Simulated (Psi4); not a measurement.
Single-point calculation of C$_{3}$H$_{8}$S$_{2}$

C$_{3}$H$_{8}$S$_{2}$, computed with HF/3-21G, RHF (Psi4 1.11).

The geometry comes from this level: PBE0-D4/def2-TZVP.

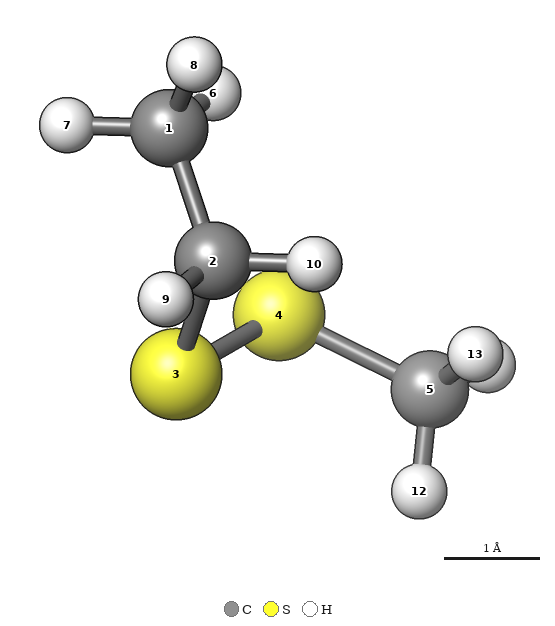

*The input geometry (ball-and-stick view, seen at a tilt; atoms are numbered from 1 in the order of the input).*

Bond lengths as drawn: C–C 1.51 Å, C–H 1.09 to 1.10 Å, C–S 1.81 to 1.82 Å and S–S 2.03 Å.

### Input (calc.inp)
```
memory 1600 mb

molecule m {
  0 1
  C     -0.754600    -1.111400     1.596000
  C      0.476600    -1.029400     0.722400
  S      0.129800    -1.112800    -1.058200
  S     -0.933400     0.575000    -1.424800
  C      0.348000     1.811000    -1.723300
  H     -1.434300    -0.285200     1.378000
  H     -1.291200    -2.047100     1.428500
  H     -0.479000    -1.054000     2.652700
  H      1.143700    -1.881700     0.888600
  H      1.055200    -0.124700     0.922000
  H     -0.173100     2.734700    -1.985900
  H      0.986200     1.506900    -2.551900
  H      0.946500     1.983900    -0.829200
  units angstrom
  symmetry c1
}

set globals {
  basis 3-21G
  puream true
  e_convergence 1e-09
  d_convergence 1e-08
  scf_type pk
}

result, w = energy("hf", return_wfn=True)
oeprop(w, "LOWDIN_CHARGES", "MAYER_INDICES", "WIBERG_LOWDIN_INDICES")
```

Run on 1 thread of Intel Xeon (Sapphire Rapids), 16 GiB of memory available, shared host.

Command:
```bash
psi4 calc.inp calc.out -n 1
```

### What the program printed
```
Psi4 1.11 release

   => Loading Basis Set <=

    Name: 3-21G
    Role: ORBITAL
    Keyword: BASIS

         ---------------------------------------------------------
                                   SCF
                              RHF Reference
                        1 Threads,   1525 MiB Core
         ---------------------------------------------------------

  ==> Geometry <==

    Molecular point group: c1
    Full point group: C1

    Geometry (in Angstrom), charge = 0, multiplicity = 1:

       Center              X                  Y                   Z               Mass
    ------------   -----------------  -----------------  -----------------  -----------------
         C           -0.531531923508    -0.923329674940     2.247142341278    12.000000000000
         C            0.699668076492    -0.841329674940     1.373542341278    12.000000000000
         S            0.352868076492    -0.924729674940    -0.407057658722    31.972071174400
         S           -0.710331923508     0.763070325060    -0.773657658722    31.972071174400
         C            0.571068076492     1.999070325060    -1.072157658722    12.000000000000
         H           -1.211231923508    -0.097129674940     2.029142341278     1.007825032230
         H           -1.068131923508    -1.859029674940     2.079642341278     1.007825032230
         H           -0.255931923508    -0.865929674940     3.303842341278     1.007825032230
         H            1.366768076492    -1.693629674940     1.539742341278     1.007825032230
         H            1.278268076492     0.063370325060     1.573142341278     1.007825032230
         H            0.049968076492     2.922770325060    -1.334757658722     1.007825032230
         H            1.209268076492     1.694970325060    -1.900757658722     1.007825032230
         H            1.169568076492     2.171970325060    -0.178057658722     1.007825032230

  Running in c1 symmetry.

  Rotational constants: A =      0.17357  B =      0.06230  C =      0.05778 [cm^-1]
  Rotational constants: A =   5203.43435  B =   1867.72165  C =   1732.18329 [MHz]
  Nuclear repulsion =  299.650437936266201

  Charge       = 0
  Multiplicity = 1
  Electrons    = 58
  Nalpha       = 29
  Nbeta        = 29

  ==> Algorithm <==

  SCF Algorithm Type is PK.
  DIIS enabled.
  MOM disabled.
  Fractional occupation disabled.
  Guess Type is SAD.
  Energy threshold   = 1.00e-09
  Density threshold  = 1.00e-08
  Integral threshold = 1.00e-12

  ==> Primary Basis <==

  Basis Set: 3-21G
    Blend: 3-21G
    Number of shells: 45
    Number of basis functions: 69
    Number of Cartesian functions: 69
    Spherical Harmonics?: true
    Max angular momentum: 1

  ==> Integral Setup <==

  Using in-core PK algorithm.
   Calculation information:
      Number of atoms:                  13
      Number of AO shells:              45
      Number of primitives:             81
      Number of atomic orbitals:        69
      Number of basis functions:        69

      Integral cutoff                 1.00e-12
      Number of threads:                 1

  Performing in-core PK
  Using 5834640 doubles for integral storage.
  We computed 411645 shell quartets total.
  Whereas there are 536130 unique shell quartets.

  ==> DiskJK: Disk-Based J/K Matrices <==

    J tasked:                  Yes
    K tasked:                  Yes
    wK tasked:                  No
    Memory [MiB]:             1144
    Schwarz Cutoff:          1E-12

  Minimum eigenvalue in the overlap matrix is 1.8135003717E-02.
  Reciprocal condition number of the overlap matrix is 4.0350942416E-03.
    Using symmetric orthogonalization.

  ==> Pre-Iterations <==

  SCF Guess: Superposition of Atomic Densities via on-the-fly atomic UHF (no occupation information).

   -------------------------
    Irrep   Nso     Nmo
   -------------------------
     A         69      69
   -------------------------
    Total      69      69
   -------------------------

  ==> Iterations <==

                        Total Energy        Delta E     RMS |[F,P]|

   @RHF iter SAD:  -908.11634577091127   -9.08116e+02   0.00000e+00
   @RHF iter   1:  -908.65296923384074   -5.36623e-01   4.05984e-03 ADIIS/DIIS
   @RHF iter   2:  -908.70509573542301   -5.21265e-02   1.28026e-03 ADIIS/DIIS
   @RHF iter   3:  -908.70958336636966   -4.48763e-03   3.48407e-04 ADIIS/DIIS
   @RHF iter   4:  -908.71009215708671   -5.08791e-04   6.10460e-05 DIIS
   @RHF iter   5:  -908.71010591008849   -1.37530e-05   1.63242e-05 DIIS
   @RHF iter   6:  -908.71010697741201   -1.06732e-06   3.18402e-06 DIIS
   @RHF iter   7:  -908.71010705861113   -8.11991e-08   1.19133e-06 DIIS
   @RHF iter   8:  -908.71010707587686   -1.72657e-08   4.11026e-07 DIIS
   @RHF iter   9:  -908.71010707842845   -2.55159e-09   1.01081e-07 DIIS
   @RHF iter  10:  -908.71010707854100   -1.12550e-10   3.62265e-08 DIIS
   @RHF iter  11:  -908.71010707855100   -1.00044e-11   8.14414e-09 DIIS
  Energy and wave function converged.

  ==> Post-Iterations <==

    Orbital Energies [Eh]
    ---------------------

    Doubly Occupied:

       1A    -91.326086     2A    -91.324989     3A    -11.215853
       4A    -11.209142     5A    -11.169750     6A     -8.928524
       7A     -8.926378     8A     -6.603613     9A     -6.601602
      10A     -6.600174    11A     -6.598138    12A     -6.597215
      13A     -6.595356    14A     -1.124046    15A     -1.055089
      16A     -0.962004    17A     -0.873335    18A     -0.777945
      19A     -0.646077    20A     -0.615580    21A     -0.601890
      22A     -0.590887    23A     -0.557103    24A     -0.517961
      25A     -0.514282    26A     -0.474043    27A     -0.430085
      28A     -0.362870    29A     -0.354451

    Virtual:

      30A      0.134750    31A      0.214423    32A      0.217173
      33A      0.259858    34A      0.288659    35A      0.305724
      36A      0.318705    37A      0.325165    38A      0.337125
      39A      0.360554    40A      0.371832    41A      0.415566
      42A      0.666782    43A      0.717031    44A      0.723711
      45A      0.727267    46A      0.734649    47A      0.753133
      48A      0.796110    49A      0.799534    50A      0.942796
      51A      0.951336    52A      0.982804    53A      1.014918
      54A      1.041025    55A      1.057880    56A      1.107544
      57A      1.157347    58A      1.196243    59A      1.296571
      60A      1.319146    61A      1.325075    62A      1.353302
      63A      1.363343    64A      1.368955    65A      1.384396
      66A      1.427439    67A      1.947970    68A      2.010700
      69A      2.294907

    Final Occupation by Irrep:
              A
    DOCC [    29 ]
    NA   [    29 ]
    NB   [    29 ]

  @RHF Final Energy:  -908.71010707855100

   => Energetics <=

    Nuclear Repulsion Energy =            299.6504379362662007
    One-Electron Energy =               -1848.4121491560529194
    Two-Electron Energy =                 640.0516041412357708
    Total Energy =                       -908.7101070785510046

Computation Completed

Properties will be evaluated at   0.000000,   0.000000,   0.000000 [a0]

Properties computed using the SCF density matrix

 Multipole Moments:

 ------------------------------------------------------------------------------------
     Multipole            Electronic (a.u.)      Nuclear  (a.u.)        Total (a.u.)
 ------------------------------------------------------------------------------------

 L = 1.  Multiply by 2.5417464519 to convert [e a0] to [Debye]
 Dipole X            :         -1.7423255            2.3703750            0.6280495
 Dipole Y            :         -1.6544936            2.1869401            0.5324465
 Dipole Z            :         -5.9360783            6.6360677            0.6999894
 Magnitude           :                                                    1.0807084

 ------------------------------------------------------------------------------------

	total time  =          1 seconds =       0.02 minutes

Properties will be evaluated at   0.000000,   0.000000,   0.000000 [a0]
OEProp: No title given, name of density matrix used for the following properties is 'SCF density'
  Lowdin Charges: (a.u.)
   Center  Symbol    Alpha    Beta     Spin     Total
       1     C     3.13225  3.13225  0.00000 -0.26450
       2     C     3.15028  3.15028  0.00000 -0.30056
       3     S     7.97569  7.97569  0.00000  0.04862
       4     S     7.97425  7.97425  0.00000  0.05150
       5     C     3.20252  3.20252  0.00000 -0.40504
       6     H     0.44786  0.44786  0.00000  0.10428
       7     H     0.44986  0.44986  0.00000  0.10028
       8     H     0.45175  0.45175  0.00000  0.09649
       9     H     0.44046  0.44046  0.00000  0.11909
      10     H     0.44929  0.44929  0.00000  0.10142
      11     H     0.43764  0.43764  0.00000  0.12473
      12     H     0.44134  0.44134  0.00000  0.11733
      13     H     0.44682  0.44682  0.00000  0.10635

  Total alpha = 29.00000, Total beta = 29.00000, Total charge =  0.00000

  Mayer Bond Indices:

  Irrep: 1 Size: 13 x 13

                 1                   2                   3                   4                   5

    1     0.00000000000000     0.88564562695720    -0.01252097409616     0.00144551523246     0.00048078273619
    2     0.88564562695720     0.00000000000000     0.86425578974428     0.02633573077266     0.00165902563696
    3    -0.01252097409616     0.86425578974428     0.00000000000000     0.87693908475917     0.02250438059755
    4     0.00144551523246     0.02633573077266     0.87693908475917     0.00000000000000     0.85598266868533
    5     0.00048078273619     0.00165902563696     0.02250438059755     0.85598266868533     0.00000000000000
    6     0.91292551924964    -0.00922256726723    -0.00193027145937     0.00646961123996     0.00020620143086
    7     0.92350548247900    -0.01036481688909     0.00147758131607    -0.00002840897047     0.00008443388017
    8     0.92467384417583    -0.00984369669632     0.00950401471134     0.00034209091104     0.00000892326289
    9    -0.01241740154391     0.89606448267620    -0.00780114339182     0.01072868100839     0.00023726022255
   10    -0.01156362348643     0.89797096386762    -0.00051782040222    -0.00100302535739     0.00143485246532
   11     0.00004341067670     0.00039595826015     0.01088624958581    -0.00565254807937     0.90157879273002
   12     0.00011532823574     0.00027598084886     0.00125388708346     0.00143872038197     0.89561614865590
   13    -0.00001875397730     0.00139317221780    -0.00082732981817     0.00287450293276     0.90139226774618

                 6                   7                   8                   9                  10

    1     0.91292551924964     0.92350548247900     0.92467384417583    -0.01241740154391    -0.01156362348643
    2    -0.00922256726723    -0.01036481688909    -0.00984369669632     0.89606448267620     0.89797096386762
    3    -0.00193027145937     0.00147758131607     0.00950401471134    -0.00780114339182    -0.00051782040222
    4     0.00646961123996    -0.00002840897047     0.00034209091104     0.01072868100839    -0.00100302535739
    5     0.00020620143086     0.00008443388017     0.00000892326289     0.00023726022255     0.00143485246532
    6     0.00000000000000    -0.00513234316739    -0.00558834318792     0.00567202276411     0.00010993877703
    7    -0.00513234316739     0.00000000000000    -0.00567213458141     0.00012236032433     0.00612609612393
    8    -0.00558834318792    -0.00567213458141     0.00000000000000     0.00017308521518     0.00002513813506
    9     0.00567202276411     0.00012236032433     0.00017308521518     0.00000000000000    -0.00635275807994
   10     0.00010993877703     0.00612609612393     0.00002513813506    -0.00635275807994     0.00000000000000
   11     0.00000248054462     0.00000710624458     0.00002313904953     0.00008720193228     0.00014737542276
   12     0.00006466423556     0.00000614236505     0.00001180811602     0.00000917392052    -0.00000221316171
   13    -0.00001089726871     0.00001169848388    -0.00000129288834     0.00011399838928     0.00115067424724

                11                  12                  13

    1     0.00004341067670     0.00011532823574    -0.00001875397730
    2     0.00039595826015     0.00027598084886     0.00139317221780
    3     0.01088624958581     0.00125388708346    -0.00082732981817
    4    -0.00565254807937     0.00143872038197     0.00287450293276
    5     0.90157879273002     0.89561614865590     0.90139226774618
    6     0.00000248054462     0.00006466423556    -0.00001089726871
    7     0.00000710624458     0.00000614236505     0.00001169848388
    8     0.00002313904953     0.00001180811602    -0.00000129288834
    9     0.00008720193228     0.00000917392052     0.00011399838928
   10     0.00014737542276    -0.00000221316171     0.00115067424724
   11     0.00000000000000    -0.00535309316490    -0.00550292138254
   12    -0.00535309316490     0.00000000000000    -0.00464877441197
   13    -0.00550292138254    -0.00464877441197     0.00000000000000

  Atomic Valences:

 #  #
 Irrep: 1
      1:    3.612314756638967
      2:    3.544565650129118
      3:    1.763223448629955
      4:    1.775872623516523
      5:    3.581185738049935
      6:    0.903566015891150
      7:    0.910143197608669
      8:    0.913656576222894
      9:    0.886636963437166
     10:    0.887525598551275
     11:    0.896663151819633
     12:    0.888787773104512
     13:    0.895926344270135

  Wiberg Bond Indices using Orthogonal Lowdin Orbitals:

  Irrep: 1 Size: 13 x 13

                 1                   2                   3                   4                   5

    1     0.00000000000000     1.06984618442906     0.03633418855733     0.00664129301416     0.00072694287438
    2     1.06984618442906     0.00000000000000     1.05793696580703     0.04843790369193     0.00130397599084
    3     0.03633418855733     1.05793696580703     0.00000000000000     1.13649703350867     0.04924158563355
    4     0.00664129301416     0.04843790369193     1.13649703350867     0.00000000000000     1.08183767010510
    5     0.00072694287438     0.00130397599084     0.04924158563355     1.08183767010510     0.00000000000000
    6     0.96066572807069     0.01189097803506     0.00381339499736     0.00798312706665     0.00012818750228
    7     0.96513624058985     0.01189295706568     0.00379337436416     0.00013846226268     0.00007159834948
    8     0.96076515531574     0.01362593838713     0.01708116094539     0.00027013796928     0.00003333001899
    9     0.01257064831058     0.94063888349230     0.01598071719691     0.01351920595839     0.00013114966140
   10     0.01301661696416     0.94794817431375     0.02187880920101     0.00224590626791     0.00097882056498
   11     0.00002293116499     0.00028923237494     0.01392736802374     0.01529541799901     0.95857809609413
   12     0.00016664329295     0.00028178741153     0.00379281304762     0.02309139047720     0.96304810628381
   13     0.00008871777998     0.00100609899204     0.00168564402901     0.02437262711663     0.96527159398342

                 6                   7                   8                   9                  10

    1     0.96066572807069     0.96513624058985     0.96076515531574     0.01257064831058     0.01301661696416
    2     0.01189097803506     0.01189295706568     0.01362593838713     0.94063888349230     0.94794817431375
    3     0.00381339499736     0.00379337436416     0.01708116094539     0.01598071719691     0.02187880920101
    4     0.00798312706665     0.00013846226268     0.00027013796928     0.01351920595839     0.00224590626791
    5     0.00012818750228     0.00007159834948     0.00003333001899     0.00013114966140     0.00097882056498
    6     0.00000000000000     0.00682288345851     0.00675267064992     0.01157170573314     0.00169553723018
    7     0.00682288345851     0.00000000000000     0.00695782937300     0.00210339950479     0.01166163176621
    8     0.00675267064992     0.00695782937300     0.00000000000000     0.00136611136133     0.00156231765598
    9     0.01157170573314     0.00210339950479     0.00136611136133     0.00000000000000     0.00743139329469
   10     0.00169553723018     0.01166163176621     0.00156231765598     0.00743139329469     0.00000000000000
   11     0.00000798037940     0.00000351566286     0.00001235194566     0.00013296763444     0.00024906968449
   12     0.00014773893311     0.00000482305821     0.00001067606431     0.00000854557983     0.00002642444413
   13     0.00003671031952     0.00002517509002     0.00000288540774     0.00019781116435     0.00056930432870

                11                  12                  13

    1     0.00002293116499     0.00016664329295     0.00008871777998
    2     0.00028923237494     0.00028178741153     0.00100609899204
    3     0.01392736802374     0.00379281304762     0.00168564402901
    4     0.01529541799901     0.02309139047720     0.02437262711663
    5     0.95857809609413     0.96304810628381     0.96527159398342
    6     0.00000798037940     0.00014773893311     0.00003671031952
    7     0.00000351566286     0.00000482305821     0.00002517509002
    8     0.00001235194566     0.00001067606431     0.00000288540774
    9     0.00013296763444     0.00000854557983     0.00019781116435
   10     0.00024906968449     0.00002642444413     0.00056930432870
   11     0.00000000000000     0.00783621994207     0.00746818858958
   12     0.00783621994207     0.00000000000000     0.00750696088992
   13     0.00746818858958     0.00750696088992     0.00000000000000

  Atomic Valences:

 #  #
 Irrep: 1
      1:    4.025981290363868
      2:    4.105099079991284
      3:    2.361963055311790
      4:    2.360330175437613
      5:    4.021351057062382
      6:    1.011516642375831
      7:    1.008611890545437
      8:    1.008440565094470
      9:    1.005652538892159
     10:    1.009264005716186
     11:    1.003823339495300
     12:    1.005922129424701
     13:    1.008231717690916

    Psi4 run time: 0:00:01.27
```

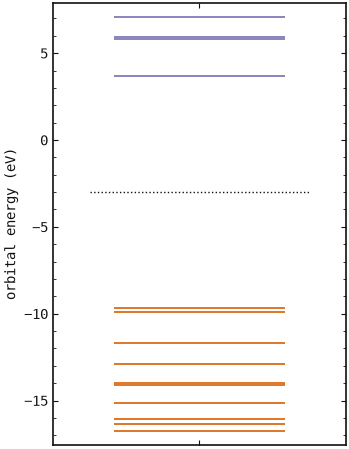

*Orbital energies near the frontier; the dotted line parts filled from empty levels, and levels within 0.02 eV of each other stand side by side.*

Highest filled −9.65 eV, lowest empty 3.67 eV, 13.32 eV apart.

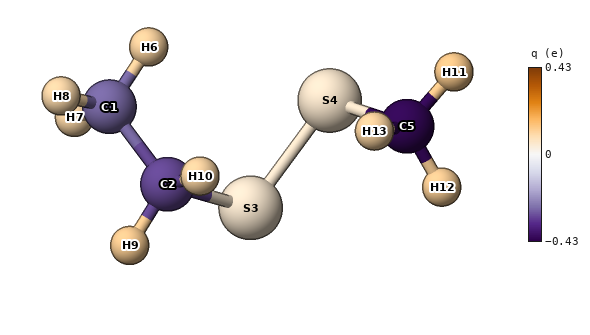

*Löwdin charges, as the colour of each atom (ball-and-stick view, seen at a tilt; atoms are numbered from 1 in the order of the input).*

By element: C −0.41 to −0.26, S +0.05 and H +0.10 to +0.12 e.

### Summary

```json
{"quantity": "outcome", "value": "converged"}
{"quantity": "total energy", "value": "−908.710107 hartree"}
{"quantity": "basis functions", "value": "69"}
{"quantity": "HOMO", "value": "−9.65 eV"}
{"quantity": "LUMO", "value": "3.67 eV"}
{"quantity": "dipole moment", "value": "2.75 D"}
{"quantity": "wall time", "value": "2.3 s"}
{"quantity": "peak memory", "value": "0.22 GiB"}
```
